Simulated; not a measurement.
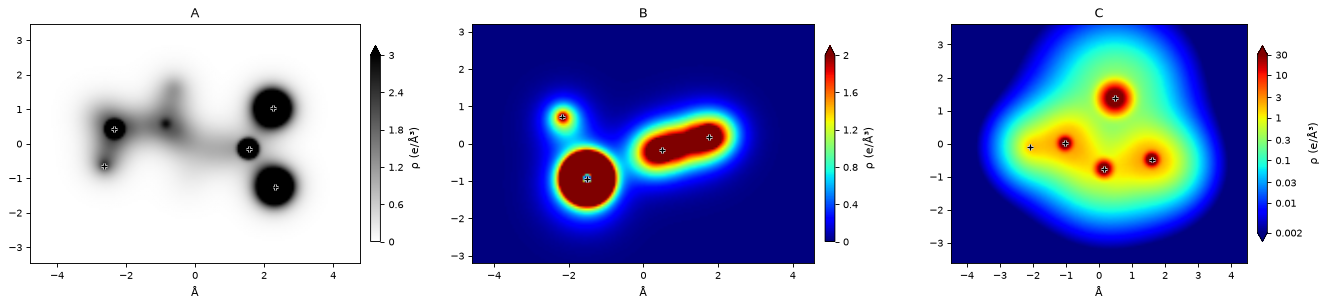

The electron density of 3 systems, each on a plane through atoms (crosses mark nuclei in the plane).

Computed with an electronic-structure code, isolated molecule in a Gaussian basis; Kohn-Sham density functional theory, functional PBE0.

System 1: C2H3AlBNa, the plane of atoms Al3, C1 and B4. Geometry: PBE0-D3(BJ)/def2-SVP.

```
atom    x (Å)    y (Å)    z (Å)
   C   1.0864   1.3903   0.4453
   C  -0.3673  -0.8259   0.0255
  Al   0.0484   0.0596   1.8221
   B   0.4082   0.3073  -0.3054
  Na   0.9057  -2.5917   1.0732
   H  -1.0618  -1.5163  -0.4572
   H   2.1803   1.4600   0.4997
   H   0.6151   2.3817   0.4942
```

System 2: C4H9BF2O (SMILES C[C@H](CO)CB(F)F), the plane of atoms F6, B5 and F7. Geometry: PBE-D3(BJ)/def2-SVP.

```xyz
17

C     0.0730    2.7296    0.6752
C     0.0980    1.3350    0.0504
C    -1.2434    0.9662   -0.5901
C     0.3990    0.1804    1.0239
B     0.0642   -1.1881    0.2693
F    -0.6043   -2.1868    0.8952
F     0.9316   -1.6138   -0.7136
O    -1.2352   -0.4526   -0.8937
H    -0.6813    2.7853    1.4884
H    -0.1700    3.5166   -0.0694
H     1.0577    2.9793    1.1174
H     0.8689    1.3216   -0.7551
H    -2.0722    1.1050    0.1347
H    -1.4833    1.5460   -1.5055
H    -0.7485   -0.5973   -1.7309
H     1.4578    0.2043    1.3542
H    -0.2307    0.2851    1.9346
```

System 3: C2H3Sn (SMILES C=[C]=[SnH]) (doublet), the plane of atoms C1, Sn3 and H4. Geometry: B3LYP-D3(BJ)/def2-SVP; core potentials replace the inner electrons of Sn.

```yaml
atoms:
  - { symbol: C, position_ang: [-1.1402, 1.3721, -2.4088] }
  - { symbol: C, position_ang: [-1.0068, 0.5198, -1.4247] }
  - { symbol: Sn, position_ang: [-1.3515, 2.6028, -4.1621] }
  - { symbol: H, position_ang: [-1.4919, 4.0669, -3.1383] }
  - { symbol: H, position_ang: [-1.8742, 0.0272, -0.9569] }
  - { symbol: H, position_ang: [-0.0215, 0.2632, -1.0040] }
```

Which map belongs to which system?

Answer. Panel A is system 2, C4H9BF2O: the plane holds C, B, F and H. B–F (1.35 Å): ρ at the midpoint is about 2 e/Å³. Panel B is system 3, C2H3Sn: the plane holds C, Sn and H. C–C (1.31 Å): ρ at the midpoint is about 2.5 e/Å³. Panel C is system 1, C2H3AlBNa: the plane holds C, Al, B and H. C–B (1.41 Å): the density is about 1.7 e/Å³ at the midpoint.

Run times: 3 timed runs behind this (inputs of 6 to 17 atoms) needed 8.1 to 15 s of wall time each, on 1 to 4 threads of Arm Neoverse V1. Launch command of the longest: `dft run input.yaml --threads 1 --pin off --max-ram 2610MiB --events-out events.jsonl --progress --plain --runs-dir runs`. The hosts were shared with other jobs. The program was a development build.
